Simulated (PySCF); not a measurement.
## NMR shielding calculation, with input and output: AlCl$_{3}$

- system: AlCl$_{3}$ (aluminum chloride), SMILES [Cl][Al]([Cl])[Cl]
- method: GIAO PBE0/pcSseg-1 NMR shielding, non-relativistic, gas phase (PySCF 2.14.0)

The geometry comes from this level: PBE0-D3(BJ)/ma-def2-SVP. Figures and captions count atoms from 1; the log counts them from 0 in places.

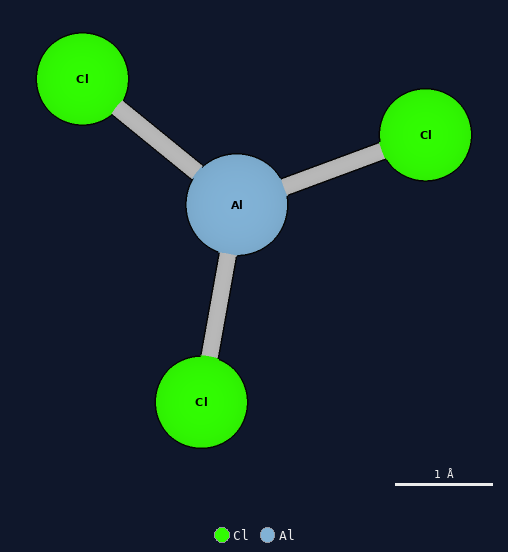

**Figure 1.** The input geometry (ball-and-stick view, seen on its broad side). Sticks mark near contacts. Bond lengths as drawn: Al–Cl 2.08 to 2.09 Å.

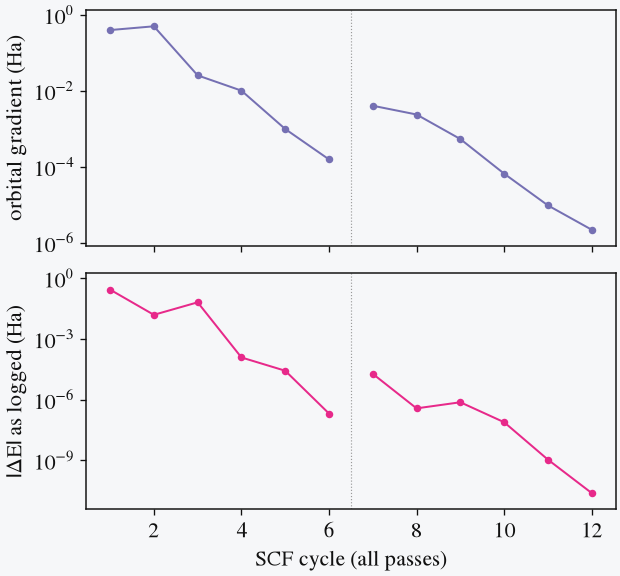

**Figure 2.** Convergence of the self-consistent field: orbital gradient and size of the energy change against the SCF cycle. The dotted line marks the change from a coarse to the final integration grid. The first 6 cycles use a coarse grid, the final grid takes over at cycle 7, and the field converges after 12 cycles in all.

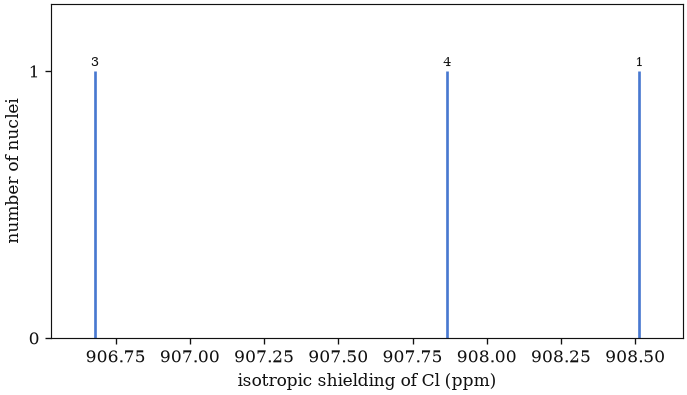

**Figure 3.** Isotropic shieldings of the chlorine nuclei in this fixed geometry, labelled by atom number; shielding grows to the right, so chemical shift grows to the left. The least shielded is Cl3 (906.7 ppm), the most shielded Cl1 (908.5 ppm).

The input that produced these results follows, with the program's output.

### The input
```
{"job": {"kind": "nmr", "xc": "PBE0", "basis": "pcSseg-1", "pop": false}, "charge": 0, "multiplicity": 1}
Cl     2.065129    -0.340482     0.045868
Al     0.008477    -0.001927    -0.012147
Cl    -0.722089     1.949284    -0.009257
Cl    -1.332894    -1.596492    -0.069083
```

The first line tells a small driver script what to run in PySCF; the rest is the geometry in Å.

Command:
```bash
OMP_NUM_THREADS=1 python <driver script> task.json out
```

### Output
```
coarse grid: 6496 points
cycle   1  E = -1622.5402298855  dE =  2.715e-01  |g| = 3.950e-01  |ddm| = 2.064e+00
cycle   2  E = -1622.5247837038  dE =  1.545e-02  |g| = 4.961e-01  |ddm| = 1.051e+00
cycle   3  E = -1622.5888055882  dE = -6.402e-02  |g| = 2.534e-02  |ddm| = 5.600e-01
cycle   4  E = -1622.5889265283  dE = -1.209e-04  |g| = 1.005e-02  |ddm| = 3.203e-02
cycle   5  E = -1622.5889531960  dE = -2.667e-05  |g| = 9.832e-04  |ddm| = 1.171e-02
cycle   6  E = -1622.5889534008  dE = -2.048e-07  |g| = 1.557e-04  |ddm| = 9.210e-04
final grid: 47128 points
cycle   7  E = -1622.6078506950  dE = -1.872e-05  |g| = 4.026e-03  |ddm| = 7.707e-03
cycle   8  E = -1622.6078510639  dE = -3.689e-07  |g| = 2.367e-03  |ddm| = 4.165e-03
cycle   9  E = -1622.6078518027  dE = -7.388e-07  |g| = 5.345e-04  |ddm| = 2.501e-03
cycle  10  E = -1622.6078518789  dE = -7.626e-08  |g| = 6.571e-05  |ddm| = 6.343e-04
cycle  11  E = -1622.6078518800  dE = -1.081e-09  |g| = 9.595e-06  |ddm| = 7.648e-05
cycle  12  E = -1622.6078518801  dE = -2.410e-11  |g| = 2.197e-06  |ddm| = 1.066e-05
converged SCF energy = -1622.6078518801

GIAO shielding tensors (ppm)
atom      isotropic    diamagn.    paramagn.     s11        s22        s33       span
  0 Cl     908.514    1148.082    -239.568    812.031    860.961   1052.550    240.519
  1 Al     413.093     794.191    -381.098    357.785    439.399    442.096     84.312
  2 Cl     906.680    1148.109    -241.429    811.289    858.891   1049.860    238.571
  3 Cl     907.866    1148.096    -240.230    811.775    860.211   1051.613    239.839
```

### Results in brief

- outcome: converged
- total energy: −1622.607852 hartree
- HOMO: −9.51 eV
- LUMO: −1.57 eV
- dipole moment: 0.04 D
- isotropic shielding, Cl: 906.7 to 908.5 ppm
- isotropic shielding, Al: 413.1 ppm
- hardware: 1 CPU thread, shared host
- wall time: 3.6 s
- peak memory: 0.46 GiB

Hardware: one thread of Arm Neoverse V2. The machine was shared with other jobs.
